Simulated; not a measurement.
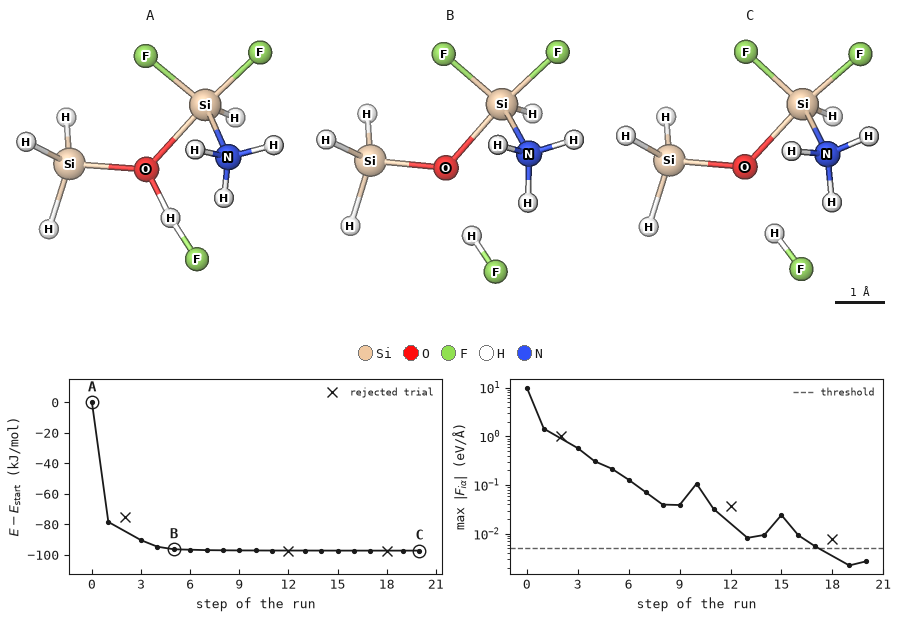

Frames of a relaxation of Si₂NH₈OF₃ (started from a transition state, displaced along its imaginary mode), marked on the history of the run. Style: ball-and-stick. Shown at a tilt.

Computed with an electronic-structure code, RKS PBE0-D4/def2-TZVP. Set-up: force threshold 0.005 eV/Å; at most 200 steps.

Q: What happens along the run?

A: The atom that moves furthest after the best rigid fit is an H atom (0.35 Å). By element the largest moves are H 0.35 Å, F 0.25 Å, Si 0.08 Å, N 0.08 Å, O 0.07 Å. Some distances before and after: H–O 1.159 → 1.512 Å, H–N 0.882 → 1.028 Å, F–H 1.064 → 0.974 Å, O–Si 1.820 → 1.770 Å. Bonds break: H–O (1.16 → 1.51 Å). Bond angles that change, for instance: Si–N–H 107.0° → 110.8°, F–Si–N 87.7° → 84.5°, H–N–H 114.5° → 111.2°. The energy falls by 97.1 kJ/mol in 17 accepted moves (20 points after the start). The largest force component goes from 10 to 0.0027 eV/Å. The line search rejected the trial steps at points 2, 12, 18 of the run, counted from 0. From step 0 to 5: an H atom moves most (0.37 Å), energy −96.3 kJ/mol. From step 5 to 20: an H atom moves most (0.18 Å), energy −0.87 kJ/mol.

The PBE0-D4/def2-TZVP run behind this (15 atoms in its input) took 34 s on one NVIDIA H100 GPU, with 4 threads of AMD EPYC 7R13. The command was `dft run in.yaml --threads 4 --pin off --events-out ev --progress --plain --max-ram 66560MiB --backend cuda --devices 0, --max-vram 37GiB`. The host and GPU were shared, and the program was a development build.
